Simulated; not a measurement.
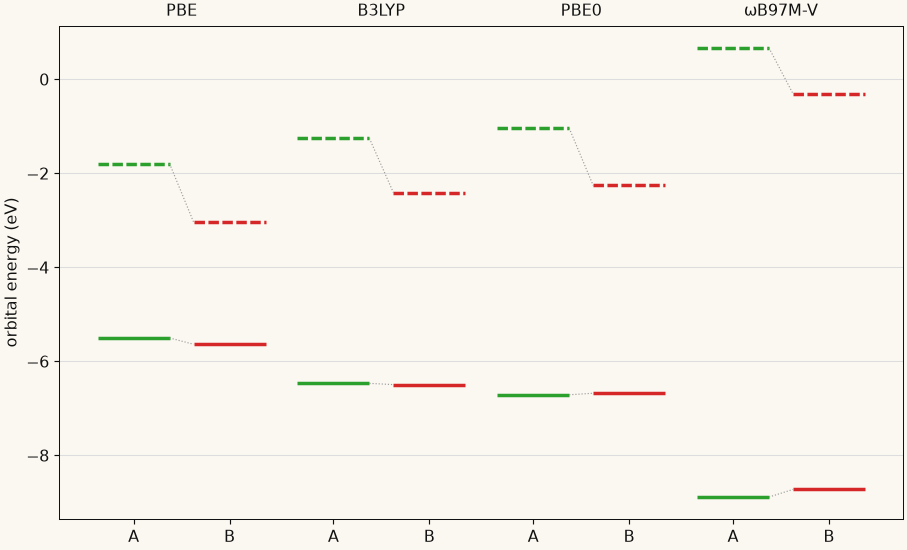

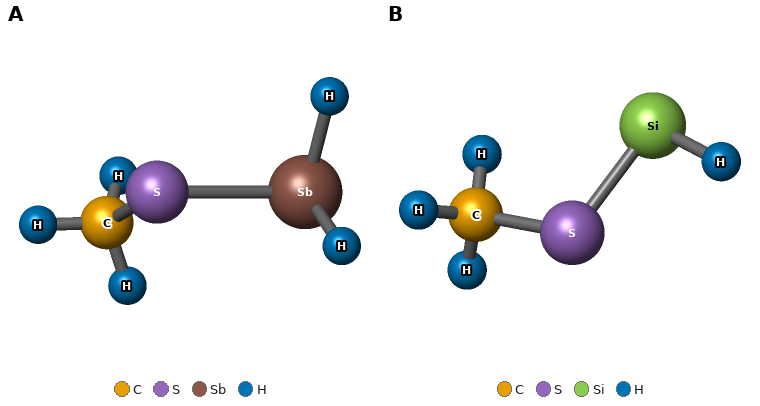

One change: A, CH₅SSb (SMILES C[S][SbH2]), becomes B, CH₄SSi (SMILES CS[SiH]). SbH₂ on S is replaced by SiH. HOMO (solid) and LUMO (dashed) computed in def2-TZVPP at PBE0-D4/def2-TZVP geometries, both minima by their frequencies, gas phase. Empty levels above zero depend strongly on the basis.

What does the change do to HOMO and LUMO?

Answer. PBE: the HOMO falls by 0.13 eV, the LUMO falls by 1.24 eV, and the separation goes from 3.71 to 2.60 eV. B3LYP: the HOMO falls by 0.03 eV, the LUMO falls by 1.16 eV, and the separation goes from 5.21 to 4.08 eV. PBE0: the HOMO rises by 0.03 eV, the LUMO falls by 1.22 eV, and the separation goes from 5.67 to 4.42 eV. ωB97M-V: the HOMO rises by 0.16 eV, the LUMO falls by 0.97 eV, and the separation goes from 9.55 to 8.42 eV.

Do the functionals agree on the effect?

Answer. Not on every direction; the HOMO shift lies between −0.13 and 0.16 eV and the LUMO shift between −1.24 and −0.97 eV, while the separations themselves differ by up to 5.8 eV between functionals.

Known limits of this run: core potentials past krypton; spin-orbit coupling is left out, and with Sb it can shift these values.
